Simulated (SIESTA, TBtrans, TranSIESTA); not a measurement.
# Transport through 11 atomic layers of ZnSe(001), Se-terminated, between Au(100) leads (relaxed at zero bias, lead layers held)

Which level of theory is enough for the transmission of 11 atomic layers of ZnSe(001), Se-terminated, between Au(100) leads (relaxed at zero bias, lead layers held)? The current runs along the third cell vector; the first and last atoms are layers of the leads.

Program: SIESTA 5.4.2, TranSIESTA 5.4.2 and TBtrans 5.4.2. Level of theory: PBE, numerical atomic orbitals (DZP), PseudoDojo norm-conserving files converted to PSML; other levels are named step by step, in the first sound run; inputs show where later runs differ. Results are calculated unless marked as measured.

**1. Starting point**

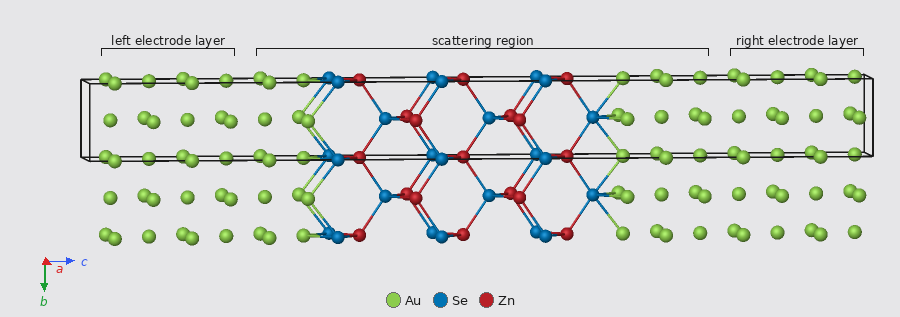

The cell as given, from the side, with the c axis across the page (gold green, selenium blue, zinc red). 1×2×1 cells are drawn. Some periodic images of atoms are drawn too.

The cell holds 37 atoms: 26 Au, 6 Se and 5 Zn. Its edges and angles: a = 4.170 Å, b = 4.170 Å, c = 42.255 Å, α = 90.0°, β = 90.0°, γ = 90.0°. Regions: left electrode layer, 8 atoms (8 Au); scattering region, 21 atoms (10 Au, 6 Se and 5 Zn); right electrode layer, 8 atoms (8 Au). The structure's axis is c.

**2. Relaxing the channel**

Contact distances set the coupling to the leads, so they are relaxed before any transport step; the lead layers are held so that they stay copies of the electrode cell.

The input, RELAX.fdf:

```
SystemLabel RELAX
NumberOfAtoms 37
NumberOfSpecies 3
%block ChemicalSpeciesLabel
  1 79 Au
  2 34 Se
  3 30 Zn
%endblock ChemicalSpeciesLabel
LatticeConstant 1.0 Ang
%block LatticeVectors
  4.170000 0.000000 0.000000
  0.000000 4.170000 0.000000
  0.000000 0.000000 42.254891
%endblock LatticeVectors
AtomicCoordinatesFormat Ang
%block AtomicCoordinatesAndAtomicSpecies
  0.000000 0.000000 1.042500 1
  2.085000 2.085000 1.042500 1
  2.085000 0.000000 3.127500 1
  0.000000 2.085000 3.127500 1
  0.000000 0.000000 5.212500 1
  2.085000 2.085000 5.212500 1
  2.085000 0.000000 7.297500 1
  0.000000 2.085000 7.297500 1
  0.000000 0.000000 9.382500 1
  2.085000 2.085000 9.382500 1
  2.085000 0.000000 11.467500 1
  0.000000 2.085000 11.467500 1
  0.000000 0.000000 13.086875 2
  2.085000 0.000000 14.486489 3
  2.085000 2.085000 15.886103 2
  0.000000 2.085000 17.285717 3
  0.000000 0.000000 18.685331 2
  2.085000 0.000000 20.084946 3
  2.085000 2.085000 21.484560 2
  0.000000 2.085000 22.884174 3
  0.000000 0.000000 24.283788 2
  2.085000 0.000000 25.683402 3
  2.085000 2.085000 27.083016 2
  2.085000 0.000000 28.702391 1
  0.000000 2.085000 28.702391 1
  0.000000 0.000000 30.787391 1
  2.085000 2.085000 30.787391 1
  2.085000 0.000000 32.872391 1
  0.000000 2.085000 32.872391 1
  0.000000 0.000000 34.957391 1
  2.085000 2.085000 34.957391 1
  2.085000 0.000000 37.042391 1
  0.000000 2.085000 37.042391 1
  0.000000 0.000000 39.127391 1
  2.085000 2.085000 39.127391 1
  2.085000 0.000000 41.212391 1
  0.000000 2.085000 41.212391 1
%endblock AtomicCoordinatesAndAtomicSpecies
XC.Functional GGA
XC.Authors PBE
PAO.BasisSize DZP
PAO.EnergyShift 0.01 Ry
PAO.SplitNorm 0.15
Mesh.Cutoff 250 Ry
ElectronicTemperature 800 K
Spin non-polarized
MaxSCFIterations 70
SCF.MustConverge true
SCF.DM.Tolerance 0.001
SCF.H.Tolerance 0.01 eV
SCF.Mixer.Method Pulay
SCF.Mixer.Weight 0.05
SCF.Mixer.History 10
WriteMullikenPop 1
%block kgrid.MonkhorstPack
  4 0 0 0.0
  0 4 0 0.0
  0 0 1 0.0
%endblock kgrid.MonkhorstPack
Diag.ParallelOverK true
MD.TypeOfRun Broyden
MD.Steps 16
MD.MaxForceTol 0.08 eV/Ang
MD.MaxDispl 0.15 Ang
Geometry.Must.Converge false
WriteForces true
WriteMDXmol true
%block Geometry.Constraints
  atom [1 -- 8]
  atom [30 -- 37]
%endblock Geometry.Constraints
```

Run with:

```bash
$ OMP_NUM_THREADS=1 mpirun -n 4 siesta RELAX.fdf > relax.out
```

Log:

```text
[set-up: chosen lines alone; mixer, timer, moment and ruler lines and repeats of a warning are left out throughout]
                           *  WELCOME TO SIESTA  *
reinit: Reading from file RELAX.fdf
reinit: System Label: RELAX
Semicore shell(s) with  8 electrons included in the valence for Au
Semicore shell(s) with 10 electrons included in the valence for Se
Semicore shell(s) with  8 electrons included in the valence for Zn
%block PAO.Basis                 # Define Basis set
# WARNING: This information might be incomplete!
Au                    5                    # Species label, number of l-shells
 n=5   0   1                         # n, l, Nzeta
   2.437
   1.000
 n=6   0   2                         # n, l, Nzeta
   6.130      4.444
   1.000      1.000
 n=5   1   1                         # n, l, Nzeta
   2.867
   1.000
 n=6   1   1                         # n, l, Nzeta
   6.130
   1.000
 n=5   2   2                         # n, l, Nzeta
   4.668      3.122
   1.000      1.000
Se                    4                    # Species label, number of l-shells
 n=4   0   2                         # n, l, Nzeta
   4.566      3.195
   1.000      1.000
 n=4   1   2                         # n, l, Nzeta
   5.831      4.139
   1.000      1.000
 n=3   2   1                         # n, l, Nzeta
   2.360
   1.000
 n=4   2   1                         # n, l, Nzeta
   5.831
   1.000
Zn                    5                    # Species label, number of l-shells
 n=3   0   1                         # n, l, Nzeta
   2.063
   1.000
 n=4   0   2                         # n, l, Nzeta
   5.524      3.917
   1.000      1.000
 n=3   1   1                         # n, l, Nzeta
   2.281
   1.000
 n=4   1   1                         # n, l, Nzeta
   5.524
   1.000
 n=3   2   2                         # n, l, Nzeta
   3.525      2.132
   1.000      1.000
%endblock PAO.Basis
siesta: System type = bulk
initatomlists: Number of atoms, orbitals, and projectors:     37   697   848
redata: Spin configuration                          = none
redata: Mesh Cutoff                                 =   250.0000 Ry
redata: Max. number of SCF Iter                     =       70
Total number of electrons:   690.000000
siesta: k-grid: Number of k-points = 11
  [ 1 -- 8 ]
  [ 30 -- 37 ]
                        Begin Broyden opt. move =      0
Attempting to read DM from file... Failed...
InitMesh: MESH = 40 x 40 x 432 = 691200
InitMesh: Mesh cutoff (required, used) =   250.000   254.302 Ry
[...]
iscf     Eharris(eV)        E_KS(eV)     FreeEng(eV)     dDmax    Ef(eV) dHmax(eV)
   scf:    1  -152433.479321  -152817.870625  -152818.083318  1.784580  0.502496 53.319548
   scf:    2  -146949.654137  -151054.934774  -151055.446980  0.944495  0.227615320.187994
   scf:    3  -152842.799550  -152919.882597  -152920.084408  1.029296  0.082107 21.685358
   scf:    4  -153047.214884  -152990.843417  -152990.997108  0.300657 -0.646110 14.570286
   scf:    5  -153040.624420  -153019.808419  -153019.948549  0.192778 -1.150127 16.769871
   scf:    6  -153033.996084  -153029.812945  -153029.959430  0.189860 -1.600371 18.001453
   scf:    7  -153032.451867  -153031.574738  -153031.718523  0.044519 -1.655253 15.452984
   scf:    8  -153039.464464  -153036.938673  -153037.057376  0.136389 -1.760451  7.441275
   scf:    9  -153037.749165  -153037.426620  -153037.544525  0.027664 -1.681874  5.255776
   scf:   10  -153038.008151  -153037.776495  -153037.892865  0.028833 -1.657236  2.772711
   scf:   11  -153037.827384  -153037.876261  -153037.990265  0.034137 -1.701871  0.831856
   scf:   12  -153037.845044  -153037.879890  -153037.993136  0.007446 -1.704430  1.228903
[... 109 or more further cycles, with the geometry moves between them ...]
   scf:    4  -153037.980125  -153037.335524  -153037.461084  0.015501 -1.931441  8.729038
   scf:    5  -153038.735785  -153038.125506  -153038.251626  0.016186 -1.930077  5.437436
   scf:    6  -153038.751088  -153038.640418  -153038.768220  0.017193 -1.919719  0.712718
   scf:    7  -153038.635744  -153038.647476  -153038.775413  0.003924 -1.914522  0.423698
   scf:    8  -153038.652246  -153038.651428  -153038.779044  0.002482 -1.912936  0.081283
   scf:    9  -153038.650863  -153038.651354  -153038.778964  0.000970 -1.913186  0.125347
   scf:   10  -153038.650995  -153038.651464  -153038.779137  0.000806 -1.913158  0.087350
   scf:   11  -153038.650409  -153038.651357  -153038.778822  0.001037 -1.913231  0.163189
   scf:   12  -153038.651700  -153038.651578  -153038.779130  0.000348 -1.913267  0.086602
   scf:   13  -153038.651425  -153038.651595  -153038.779236  0.000491 -1.913276  0.025863
   scf:   14  -153038.651601  -153038.651598  -153038.779237  0.000018 -1.913274  0.025590
   scf:   15  -153038.651655  -153038.651634  -153038.779246  0.000163 -1.913271  0.006260
SCF Convergence by DM+H criterion
max |DM_out - DM_in|         :     0.0001626253
max |H_out - H_in|      (eV) :     0.0062601229
SCF cycle converged after 15 iterations
[...]
siesta: E_KS(eV) =          -153038.6516
[...]
Max    0.052160    constrained
[...]
outcoor: Relaxed atomic coordinates (Ang):
[...]
siesta: Final energy (eV):
siesta:  Band Struct. =  -23993.369529
siesta:       Kinetic =   55518.654320
siesta:       Hartree =   89986.244212
siesta:         Edftu =       0.000000
siesta:       Eso     =       0.000000
siesta:    Ext. field =       0.000000
siesta:         Exch. =  -24002.607259
siesta:         Corr. =   -1435.591483
siesta:     Bulk bias =       0.000000
siesta:   Exch.-corr. =  -25438.198742
siesta:  Ion-electron = -240033.255947
siesta:       Ion-ion =  -33072.095477
siesta:       Ekinion =       0.000000
siesta: D3 dispersion =       0.000000
siesta:         Total = -153038.651634
siesta:         Fermi =      -1.913271
[...]
WARNING: BASIS_ENTHALPY and BASIS_HARRIS_ENTHALPY files are deprecated. They will be removed in future releases.
[...]
Job completed
Job completed
```

The job ended after 12 min (4 MPI ranks of Arm Neoverse V1, shared host; peak memory 1.2 GiB).

Relaxation path:

```
step  energy less that of the first step (eV)
   1                                   0.0000
   2                                  -0.2441
   3                                  -0.5607
   4                                  -0.6218
   5                                  -0.6719
   6                                  -0.6829
   7                                  -0.7014
   8                                  -0.7038
   9                                  -0.7065
```

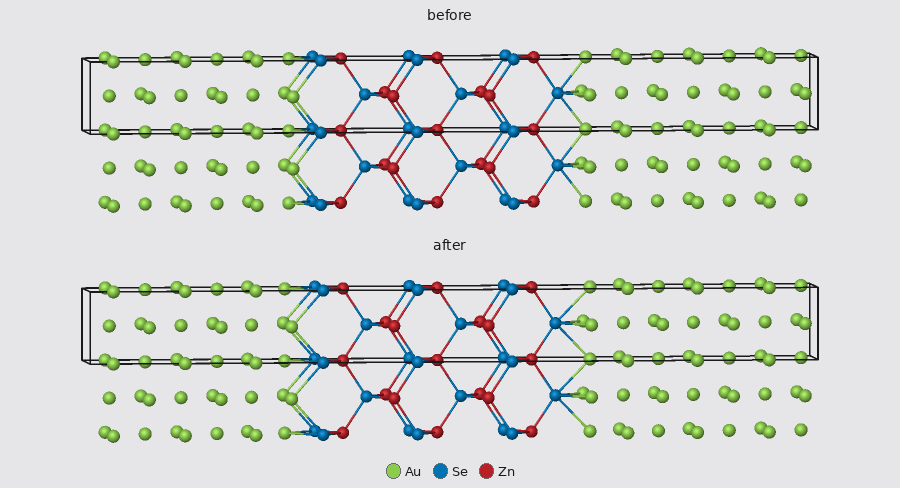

The structure before and after the relaxation, drawn at the same scale.

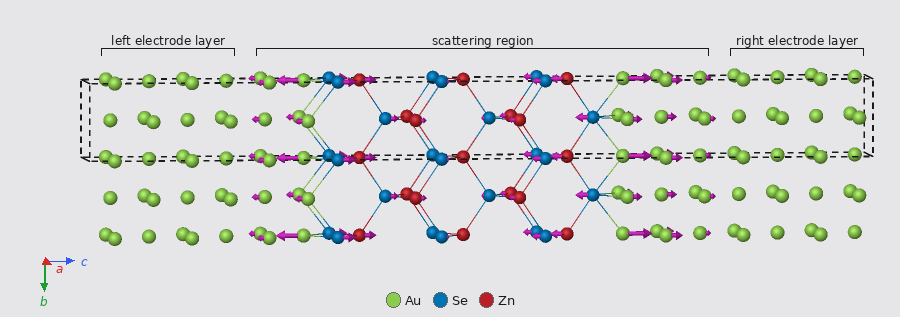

Displacements in the relaxation, exaggerated; the longest in the cell stands for 0.25 Å. 1×2×1 cells are drawn. Some periodic images of atoms are drawn too.

The atoms that moved most (Å):

| atom | dx | dy | dz | length |
| --- | --- | --- | --- | --- |
| Au24 | 0.000 | 0.000 | 0.254 | 0.254 |
| Au11 | 0.000 | 0.000 | -0.235 | 0.235 |
| Se13 | 0.000 | 0.000 | 0.139 | 0.139 |
| Se23 | 0.000 | 0.000 | -0.132 | 0.132 |
| Zn14 | 0.000 | 0.000 | 0.125 | 0.125 |
| Au26 | 0.000 | 0.000 | 0.121 | 0.121 |
| Zn22 | 0.000 | 0.000 | -0.120 | 0.120 |
| Au27 | 0.000 | 0.000 | 0.105 | 0.105 |

Final coordinates:

```xyz
37
Lattice="4.1700 0.0000 0.0000 0.0000 4.1700 0.0000 0.0000 0.0000 42.2549" Properties=species:S:1:pos:R:3 pbc="T T T"
Au    0.0000    0.0000    1.0425
Au    2.0850    2.0850    1.0425
Au    2.0850    0.0000    3.1275
Au    0.0000    2.0850    3.1275
Au    0.0000    0.0000    5.2125
Au    2.0850    2.0850    5.2125
Au    2.0850    0.0000    7.2975
Au    0.0000    2.0850    7.2975
Au    0.0000    0.0000    9.3152
Au    2.0850    2.0850    9.3012
Au    2.0850    0.0000   11.2327
Au    0.0000    2.0850   11.3893
Se    0.0000    0.0000   13.2260
Zn    2.0850    0.0000   14.6117
Se    2.0850    2.0850   15.9749
Zn    0.0000    2.0850   17.3449
Se    0.0000    0.0000   18.7117
Zn    2.0850    0.0000   20.0853
Se    2.0850    2.0850   21.4569
Zn    0.0000    2.0850   22.8252
Se    0.0000    0.0000   24.1952
Zn    2.0850    0.0000   25.5629
Se    2.0850    2.0850   26.9506
Au    2.0850    0.0000   28.9565
Au    0.0000    2.0850   28.8027
Au    0.0000    0.0000   30.9080
Au    2.0850    2.0850   30.8922
Au    2.0850    0.0000   32.9300
Au    0.0000    2.0850   32.9330
Au    0.0000    0.0000   34.9574
Au    2.0850    2.0850   34.9574
Au    2.0850    0.0000   37.0424
Au    0.0000    2.0850   37.0424
Au    0.0000    0.0000   39.1274
Au    2.0850    2.0850   39.1274
Au    2.0850    0.0000   41.2124
Au    0.0000    2.0850   41.2124
```

Numbers from this step:

```yaml
free_energy: -153038.7792 eV
fermi_energy: -1.913 eV
orbitals: 697
largest_force_component_on_a_free_atom: 0.05216 eV/Å
geometry_steps: 10
```

The path lists 9 of the run's 10 geometries; the energy of the last one is missing from the table. From the first geometry to the last the energy changes by -0.712 eV.

**3. One principal layer of the lead**

This step: PBE, numerical atomic orbitals (DZP), PseudoDojo norm-conserving files converted to PSML; periodic bulk run (SIESTA 5.4.2).

System of this step: principal layer of the lead. Symmetry: Fm-3m, No. 225, cubic system. The conventional cell has a = 4.170 Å, b = 4.170 Å, c = 4.170 Å, α = 90.00°, β = 90.00°, γ = 90.00°. Nearest to Au lie 12 Au at 2.95 Å.

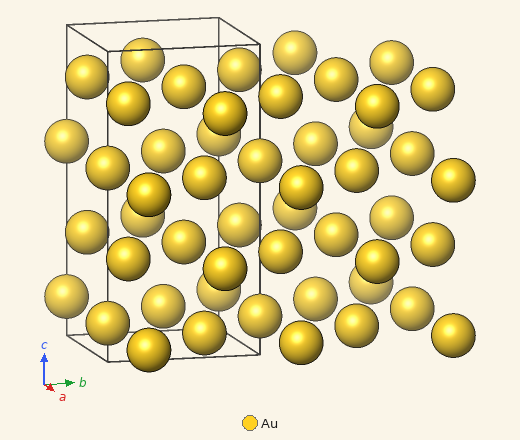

The cell of this step (gold yellow). 2×2×1 cells are drawn. Some periodic images of atoms are drawn too.

The half-infinite leads enter through self-energies, which come from the Hamiltonian of one bulk principal layer. This run also gives the lead's Fermi level, to which the junction is matched.

The input, ELEC.fdf:

```
SystemLabel ELEC
NumberOfAtoms 8
NumberOfSpecies 3
%block ChemicalSpeciesLabel
  1 79 Au
  2 34 Se
  3 30 Zn
%endblock ChemicalSpeciesLabel
LatticeConstant 1.0 Ang
%block LatticeVectors
  4.170000 0.000000 0.000000
  0.000000 4.170000 0.000000
  0.000000 0.000000 8.340000
%endblock LatticeVectors
AtomicCoordinatesFormat Ang
%block AtomicCoordinatesAndAtomicSpecies
  0.000000 0.000000 1.042500 1
  2.085000 2.085000 1.042500 1
  2.085000 0.000000 3.127500 1
  0.000000 2.085000 3.127500 1
  0.000000 0.000000 5.212500 1
  2.085000 2.085000 5.212500 1
  2.085000 0.000000 7.297500 1
  0.000000 2.085000 7.297500 1
%endblock AtomicCoordinatesAndAtomicSpecies
XC.Functional GGA
XC.Authors PBE
PAO.BasisSize DZP
PAO.EnergyShift 0.01 Ry
PAO.SplitNorm 0.15
Mesh.Cutoff 300 Ry
ElectronicTemperature 300 K
Spin non-polarized
MaxSCFIterations 200
SCF.MustConverge true
SCF.DM.Tolerance 0.0001
SCF.H.Tolerance 0.001 eV
SCF.Mixer.Method Pulay
SCF.Mixer.Weight 0.05
SCF.Mixer.History 10
WriteMullikenPop 1
%block kgrid.MonkhorstPack
  6 0 0 0.0
  0 6 0 0.0
  0 0 12 0.0
%endblock kgrid.MonkhorstPack
Diag.ParallelOverK true
TS.HS.Save true
TS.DE.Save true
```

Run with:

```bash
$ OMP_NUM_THREADS=1 mpirun -n 4 siesta ELEC.fdf > dzp.lead.out
```

Log:

```text
[set-up: chosen lines alone; mixer, timer, moment and ruler lines and repeats of a warning are left out throughout]
                           *  WELCOME TO SIESTA  *
reinit: Reading from file ELEC.fdf
reinit: System Label: ELEC
Semicore shell(s) with  8 electrons included in the valence for Au
Semicore shell(s) with 10 electrons included in the valence for Se
Semicore shell(s) with  8 electrons included in the valence for Zn
%block PAO.Basis                 # Define Basis set
# WARNING: This information might be incomplete!
Au                    5                    # Species label, number of l-shells
 n=5   0   1                         # n, l, Nzeta
   2.437
   1.000
 n=6   0   2                         # n, l, Nzeta
   6.130      4.444
   1.000      1.000
 n=5   1   1                         # n, l, Nzeta
   2.867
   1.000
 n=6   1   1                         # n, l, Nzeta
   6.130
   1.000
 n=5   2   2                         # n, l, Nzeta
   4.668      3.122
   1.000      1.000
Se                    4                    # Species label, number of l-shells
 n=4   0   2                         # n, l, Nzeta
   4.566      3.195
   1.000      1.000
 n=4   1   2                         # n, l, Nzeta
   5.831      4.139
   1.000      1.000
 n=3   2   1                         # n, l, Nzeta
   2.360
   1.000
 n=4   2   1                         # n, l, Nzeta
   5.831
   1.000
Zn                    5                    # Species label, number of l-shells
 n=3   0   1                         # n, l, Nzeta
   2.063
   1.000
 n=4   0   2                         # n, l, Nzeta
   5.524      3.917
   1.000      1.000
 n=3   1   1                         # n, l, Nzeta
   2.281
   1.000
 n=4   1   1                         # n, l, Nzeta
   5.524
   1.000
 n=3   2   2                         # n, l, Nzeta
   3.525      2.132
   1.000      1.000
%endblock PAO.Basis
siesta: System type = bulk
initatomlists: Number of atoms, orbitals, and projectors:      8   152   200
redata: Spin configuration                          = none
redata: Mesh Cutoff                                 =   300.0000 Ry
redata: Max. number of SCF Iter                     =      200
Total number of electrons:   152.000000
siesta: k-grid: Number of k-points = 240
Attempting to read DM from file... Failed...
InitMesh: MESH = 48 x 48 x 90 = 207360
InitMesh: Mesh cutoff (required, used) =   300.000   321.851 Ry
[...]
iscf     Eharris(eV)        E_KS(eV)     FreeEng(eV)     dDmax    Ef(eV) dHmax(eV)
   scf:    1   -32185.910798   -32225.055074   -32225.065596  1.796731  0.693016 11.990292
   scf:    2   -32236.641173   -32230.953244   -32230.963551  0.103014  0.419524 10.613905
   scf:    3   -32260.927681   -32251.847213   -32251.854933  0.662901 -1.443272  0.136670
   scf:    4   -32251.781225   -32251.820534   -32251.828362  0.018868 -1.514937  0.263518
   scf:    5   -32251.868657   -32251.850413   -32251.858054  0.016492 -1.559256  0.049754
   scf:    6   -32251.846700   -32251.849534   -32251.857133  0.007368 -1.545263  0.079564
   scf:    7   -32251.851424   -32251.850924   -32251.858540  0.005021 -1.556453  0.006072
mix: Pulay -- inversion failed, > SVD [rank/size] 4 / 6
   scf:    8   -32251.850933   -32251.850933   -32251.858547  0.000454 -1.555685  0.001430
   scf:    9   -32251.850932   -32251.850932   -32251.858547  0.000003 -1.555665  0.001424
   scf:   10   -32251.850932   -32251.850932   -32251.858547  0.000007 -1.555657  0.001343
   scf:   11   -32251.850932   -32251.850932   -32251.858547  0.000006 -1.555649  0.001265
   scf:   12   -32251.850932   -32251.850932   -32251.858548  0.000097 -1.555519  0.000104
SCF Convergence by DM+H criterion
max |DM_out - DM_in|         :     0.0000974670
max |H_out - H_in|      (eV) :     0.0001039715
SCF cycle converged after 12 iterations
[...]
siesta: E_KS(eV) =           -32251.8509
[...]
Max    0.027535    constrained
[...]
siesta: Final energy (eV):
siesta:  Band Struct. =   -5007.516818
siesta:       Kinetic =    9241.665178
siesta:       Hartree =    5919.500859
siesta:         Edftu =       0.000000
siesta:       Eso     =       0.000000
siesta:    Ext. field =       0.000000
siesta:         Exch. =   -5336.336898
siesta:         Corr. =    -329.981047
siesta:     Bulk bias =       0.000000
siesta:   Exch.-corr. =   -5666.317945
siesta:  Ion-electron =  -22022.385210
siesta:       Ion-ion =  -19724.313815
siesta:       Ekinion =       0.000000
siesta: D3 dispersion =       0.000000
siesta:         Total =  -32251.850932
siesta:         Fermi =      -1.555519
[...]
WARNING: BASIS_ENTHALPY and BASIS_HARRIS_ENTHALPY files are deprecated. They will be removed in future releases.
[...]
Mulliken Atomic Populations:
Atom #   charge [q] valence [e]  Species
     1     0.000000   19.000000  Au
     2     0.000000   19.000000  Au
     3    -0.000000   19.000000  Au
     4     0.000000   19.000000  Au
     5    -0.000000   19.000000  Au
     6     0.000000   19.000000  Au
     7    -0.000000   19.000000  Au
     8    -0.000000   19.000000  Au
--------------------
 Total    -0.000000
[...]
Job completed
Job completed
```

Wall time 22 s (4 MPI ranks); peak memory 0.79 GiB.

Numbers from this step:

```yaml
free_energy: -32251.8585 eV
fermi_energy: -1.556 eV
orbitals: 152
largest_coupling_past_the_next_principal_layer: 0 eV
```

SIESTA lists orbital radii in bohr. The longest on the lead's atoms, 6.13 bohr, is 3.24 Å, so two such orbitals overlap up to 6.49 Å; the nearest atoms of layers two apart are 10.63 Å apart. The projectors of the pseudopotentials let the Hamiltonian reach a little farther than the overlap.

The open system couples each principal layer to its neighbours alone. The stored Hamiltonian has no element past the next layer.

(Continued in part 2 of 4.)

[Logs are printed without paths, hosts, clocks, repeated set-up lines and the standing remarks that a program may print on its own settings, such as how far it seeks lower states.]

[Hosts, paths, dates, database ids (printed as entryN), source tags and the programs' standing remarks are cut or masked in the printed files.]

[The hand estimate by Mott's formula is printed only where it lies within 25 % of the full integral.]
